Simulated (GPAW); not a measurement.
# 1T-HfTe2 monolayer: dipole along the normal against field, fitted and tested on a withheld row

System: 1T-HfTe2 monolayer, 2 Te and 1 Hf in the cell. Cell as run: a = 3.976, b = 3.976, c = 21.537 Å, angles 90.0, 90.0, 120.0°, 3 atoms. From the study “Screening of a field by 1T-HfTe2 monolayer”.

Method: GPAW, PAW setups; layer in a repeated cell with vacuum, relaxation of atoms and in-plane cell; induced dipole against applied field (GPAW 26.7.0). Settings shared by all rows: cutoff 400 eV. The layer's cell and atoms come from the relaxation; spin-orbit coupling and temperature are left out.

Computed values, one withheld:

```
field (V/Å)  dipole along the normal (e·Å)
       -0.2                        -0.0915
       -0.1                              ?
      -0.05                        -0.0229
          0                        -0.0013
       0.05                         0.0229
        0.1                         0.0457
        0.2                         0.0915
        0.3                         0.1372
```

Q: What dipole along the normal should the row at field = -0.1 V/Å hold? Fit a suitable law to the other rows.

**Law.** In a weak field the induced dipole is proportional to the field, so the points should lie on a straight line whose intercept is the permanent dipole. In symbols, p = c0 + c1 F, with dipole along the normal in e·Å.

**Fit.** Least squares on 7 rows: the means are 0.0571429 for F and 0.0259429 for the value; the sums about the means are Sxx = 0.162143 and Sxy = 0.0742429. So c1 = Sxy/Sxx = 0.457885 and c0 = 0.0259429 − c1 × 0.0571429 = -2.2203e-4.

```
field (V/Å)  computed       fit  computed − fit
       -0.2   -0.0915  -0.09180         0.00030
      -0.05   -0.0229  -0.02312         0.00022
          0   -0.0013  -0.00022        -0.00108
       0.05    0.0229   0.02267         0.00023
        0.1    0.0457   0.04557         0.00013
        0.2    0.0915   0.09135         0.00015
        0.3    0.1372   0.13714         0.00006
```

The slope, 0.458 e Å²/V, is the response of the cell; times 14.40 eV Å it is a polarisability volume α of 6.59 Å³. Over the cell's area of 13.69 Å², 4πα/A = 6.05 Å, which in a slab model is d (1 − 1/ε).

**Prediction.** At field = -0.1 V/Å the law predicts -0.04601 e·Å. The computed value is -0.0457 e·Å, 0.00031 above the prediction (0.7 % of it). The row lies between fitted rows, so this is an interpolation. The miss is smaller than the rms residual of the fit, 0.00045.

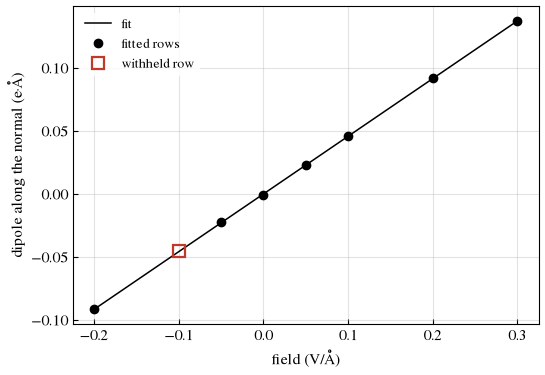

The rows, the fitted law and the withheld row.

Measured cost of this study's runs, whether or not they are used above (GPAW, whole script, PBE, HfTe2, 3 atoms, k-mesh 9×9, cutoff 400 eV): 8 runs, 23 to 83 s each, on 1 thread of Arm Neoverse V2, shared host.

[Logs are printed without paths, hosts, clocks, repeated set-up lines and the standing remarks that a program may print on its own settings, such as how far it seeks lower states.]

[Hosts, paths, dates, database ids (printed as entryN), source tags and the programs' standing remarks are cut or masked in the printed files.]
